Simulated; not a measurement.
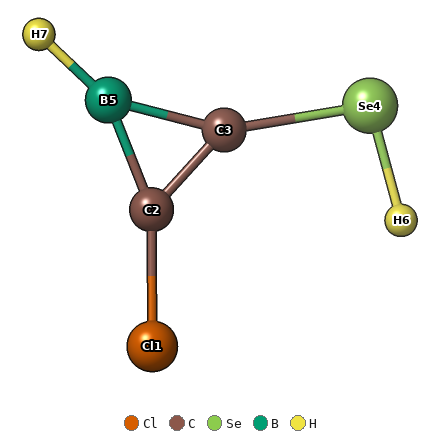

The system is C₂H₂BClSe (SMILES ClC1=C([SeH])B1) with the probe Li+; the picture shows it without the atoms that are moved over the map. The probe is moved over the molecule's main plane. The first coordinate is: x of the probe's Li atom; the second: y of the probe's Li atom. Nothing is relaxed (molecule and probe rigid). The grid has 9 × 11 points. At 24 points there is no value (left out of the scan, as a rule where atoms come close). Points are written as (first, second). All energies are given in kcal/mol relative to the lowest grid point. Energies and slopes of some neighbouring points disagree (a jump in structure or state, or too coarse a mesh). All numbers below come from RKS B3LYP-D4/def2-SVP.

Range: x of the probe's Li atom from −4.8 to 4.8 Å; y of the probe's Li atom from −6.0 to 6.0 Å.

What will the energy surface look like?

The lowest grid point is at (−2.4 Å, 1.2 Å) [nearest 1 C at 1.97 Å]. The highest grid point, (3.6 Å, −6.0 Å), lies 29.3 kcal/mol above the lowest.

| y of the probe's Li atom ↓, x of the probe's Li atom → | −4.8 | −3.6 | −2.4 | −1.2 | 0.0 | 1.2 | 2.4 | 3.6 | 4.8 |
| --- | --- | --- | --- | --- | --- | --- | --- | --- | --- |
| 6.0 | 26.3 | 25.7 | 24.9 | 23.9 | 23.6 | 24.4 | 25.7 | 26.6 | 27.1 |
| 4.8 | 25.4 | 23.9 | 20.9 | 16.8 | 15.7 | 18.3 | 22.6 | 25.4 | 26.6 |
| 3.6 | 23.9 | 20.3 | 12.7 | 19.4 | – | 12.6 | 16.1 | 22.7 | 25.6 |
| 2.4 | 21.1 | 13.8 | 4.9 | – | – | – | 11.1 | 17.9 | 23.2 |
| 1.2 | 15.9 | 5.3 | 0.0 | – | – | – | 20.7 | 15.4 | 18.3 |
| 0.0 | 10.6 | 9.9 | – | – | – | – | – | – | 14.8 |
| −1.2 | 12.2 | – | – | – | – | – | – | – | 15.4 |
| −2.4 | 18.0 | 13.3 | – | – | 20.1 | – | – | 27.1 | 20.1 |
| −3.6 | 23.5 | 18.2 | 13.0 | 11.0 | 16.0 | 28.1 | 24.8 | 23.5 | 25.6 |
| −4.8 | 26.3 | 24.7 | 22.6 | 22.2 | 23.9 | 25.3 | 26.5 | 27.7 | 28.5 |
| −6.0 | 27.5 | 27.3 | 27.2 | 27.5 | 28.2 | 28.7 | 29.1 | 29.3 | 29.2 |

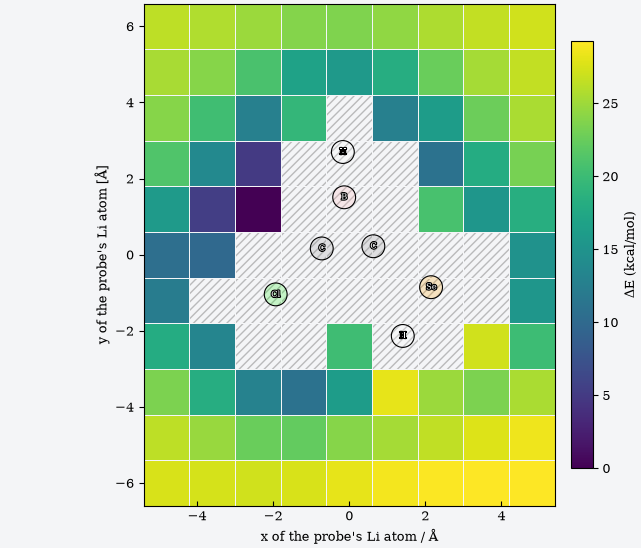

The picture shows one coloured cell a grid point, labelled circles for the molecule's atoms, projected on the plane, hatched blanks where no value was computed.

Each point was launched as `dft run input.yaml --threads 1 --pin off --max-ram 2560MiB --backend cpu --events-out ev --progress --plain --runs-dir out`. Time for the 75 points that were run: 8.2 min on 1 thread of Arm Neoverse V2 (shared host).
